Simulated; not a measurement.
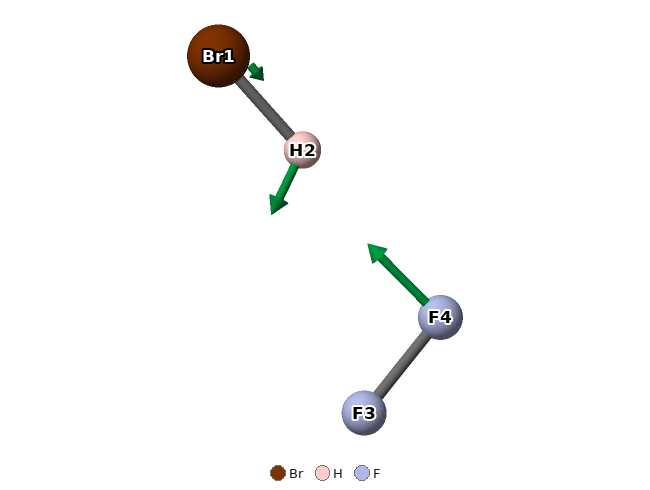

The arrows show one normal mode. Harmonic vibrations computed with RKS PBE0-D4/def2-TZVP at a stationary point of the same level.

At what wavenumber does it lie?

Answer. 50 cm⁻¹; it is mode 2 of 6 counted from the lowest.

The PBE0-D4/def2-TZVP vibrational analysis behind this (4 atoms in its input) needed 20 s of wall time on 2 threads of Arm Neoverse V2. The host was shared, and the program was a development build.
